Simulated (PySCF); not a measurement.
**NMR shielding calculation of C$_{4}$H$_{3}$BF$_{2}$O**

The run: NMR shielding calculation of C$_{4}$H$_{3}$BF$_{2}$O. Method and program: GIAO B97-2/pcSseg-1 NMR shielding, non-relativistic, gas phase (PySCF 2.14.0).

The geometry comes from this level: GFN2-xTB. Figures and captions count atoms from 1; the log counts them from 0 in places.

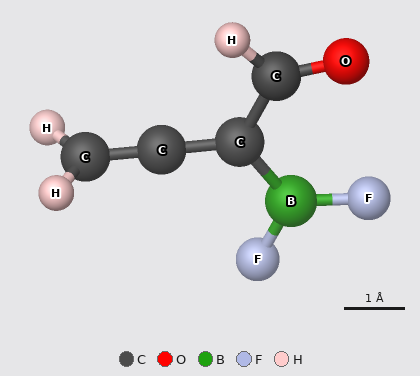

Figure 1. The structure (ball-and-stick view, seen at a tilt). Bond lengths as drawn: B–C 1.56 Å, B–F 1.31 to 1.32 Å, C–C 1.29 to 1.48 Å, C–H 1.08 to 1.11 Å and C–O 1.20 Å.

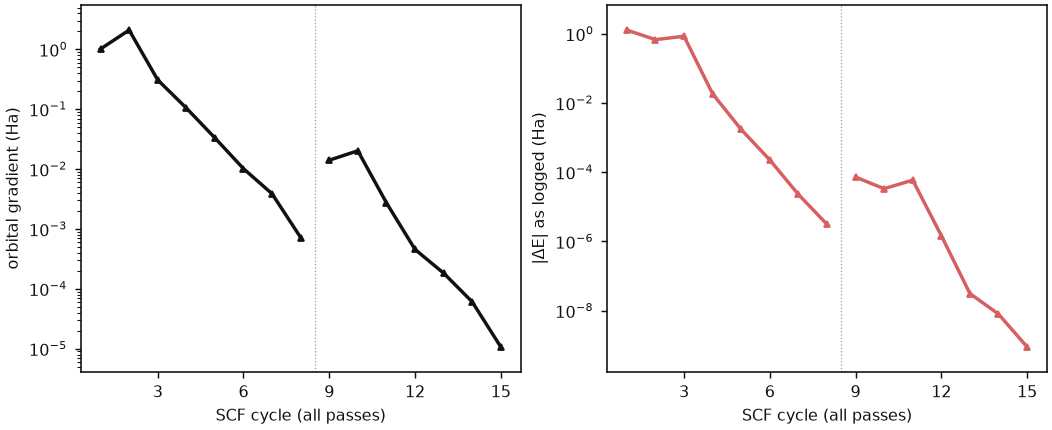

Figure 2. Convergence of the self-consistent field: orbital gradient and size of the energy change against the SCF cycle. The dotted line marks the change from a coarse to the final integration grid. The first 8 cycles use a coarse grid, the final grid takes over at cycle 9, and the field converges after 15 cycles in all.

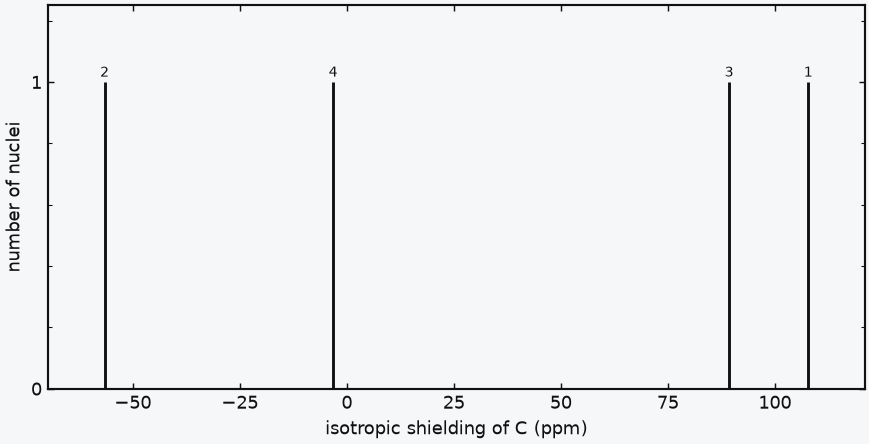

Figure 3. Isotropic shieldings of the carbon nuclei in this fixed geometry, labelled by atom number; shielding grows to the right, so chemical shift grows to the left. The least shielded is C2 (−56.6 ppm), the most shielded C1 (107.8 ppm).

The input and output of the run follow.

The input:
```
{"job": {"xc": "B97-2", "basis": "pcSseg-1", "kind": "nmr", "pop": false}, "charge": 0, "multiplicity": 1}
C      1.982285     0.174035    -0.904689
C      0.819692     0.057062    -0.368206
C     -0.372597    -0.070450     0.181772
C     -0.726829    -1.374734     0.789025
O     -1.777152    -1.638646     1.303509
B     -1.375417     1.127924     0.185456
F     -2.571883     1.095898     0.715225
F     -1.053002     2.285462    -0.365519
H      2.153212    -0.051680    -1.944533
H      2.836034     0.516354    -0.343147
H      0.091082    -2.118555     0.725143
```

The first line tells a small driver script what to run in PySCF; the rest is the geometry in Å.

Launched with:
```bash
OMP_NUM_THREADS=1 python <driver script> task.json out
```

The program's output:
```
coarse grid: 10552 points
cycle   1  E = -453.6151698922  dE =  1.279e+00  |g| = 1.015e+00  |ddm| = 3.520e+00
cycle   2  E = -452.9371381102  dE =  6.780e-01  |g| = 2.099e+00  |ddm| = 3.783e+00
cycle   3  E = -453.7853563991  dE = -8.482e-01  |g| = 3.088e-01  |ddm| = 3.210e+00
cycle   4  E = -453.8038184693  dE = -1.846e-02  |g| = 1.049e-01  |ddm| = 4.026e-01
cycle   5  E = -453.8055340460  dE = -1.716e-03  |g| = 3.320e-02  |ddm| = 8.903e-02
cycle   6  E = -453.8057603359  dE = -2.263e-04  |g| = 1.017e-02  |ddm| = 3.265e-02
cycle   7  E = -453.8057831677  dE = -2.283e-05  |g| = 3.871e-03  |ddm| = 1.120e-02
cycle   8  E = -453.8057862976  dE = -3.130e-06  |g| = 7.203e-04  |ddm| = 3.945e-03
final grid: 106576 points
cycle   9  E = -453.8623210745  dE = -7.204e-05  |g| = 1.409e-02  |ddm| = 4.301e-02
cycle  10  E = -453.8622876116  dE =  3.346e-05  |g| = 2.024e-02  |ddm| = 2.142e-02
cycle  11  E = -453.8623464882  dE = -5.888e-05  |g| = 2.738e-03  |ddm| = 1.522e-02
cycle  12  E = -453.8623479634  dE = -1.475e-06  |g| = 4.561e-04  |ddm| = 2.986e-03
cycle  13  E = -453.8623479946  dE = -3.122e-08  |g| = 1.832e-04  |ddm| = 6.366e-04
cycle  14  E = -453.8623480025  dE = -7.963e-09  |g| = 6.072e-05  |ddm| = 2.304e-04
cycle  15  E = -453.8623480034  dE = -8.969e-10  |g| = 1.074e-05  |ddm| = 5.134e-05
converged SCF energy = -453.8623480034

GIAO shielding tensors (ppm)
atom      isotropic    diamagn.    paramagn.     s11        s22        s33       span
  0 C      107.790     263.647    -155.858     14.661    141.732    166.975    152.314
  1 C      -56.602     264.324    -320.926    -96.457    -55.489    -17.860     78.597
  2 C       89.303     260.585    -171.282     32.701     92.538    142.669    109.968
  3 C       -3.197     245.905    -249.102    -90.895     -3.391     84.695    175.589
  4 O     -351.843     395.722    -747.565   -998.969   -417.753    361.191   1360.160
  5 B       78.918     193.819    -114.901     68.497     83.337     84.920     16.423
  6 F      247.200     466.622    -219.422     86.814    277.335    377.451    290.637
  7 F      252.944     468.606    -215.662     95.875    301.103    361.854    265.979
  8 H       26.322      29.816      -3.494     24.648     25.015     29.302      4.654
  9 H       26.323      29.806      -3.483     24.645     25.021     29.304      4.659
 10 H       22.020      28.656      -6.636     20.295     21.481     24.282      3.987
```

Key numbers:

| quantity | value |
| --- | --- |
| outcome | converged |
| total energy | −453.862348 hartree |
| HOMO | −7.42 eV |
| LUMO | −2.28 eV |
| dipole moment | 4.67 D |
| isotropic shielding, C | −56.6 to 107.8 ppm |
| isotropic shielding, O | −351.8 ppm |
| isotropic shielding, B | 78.9 ppm |
| isotropic shielding, F | 247.2 to 252.9 ppm |
| isotropic shielding, H | 22.0 to 26.3 ppm |
| hardware | 1 CPU thread, shared host |
| wall time | 13 s |
| peak memory | 0.74 GiB |

Hardware: one thread of Arm Neoverse V1. The machine was shared with other jobs.
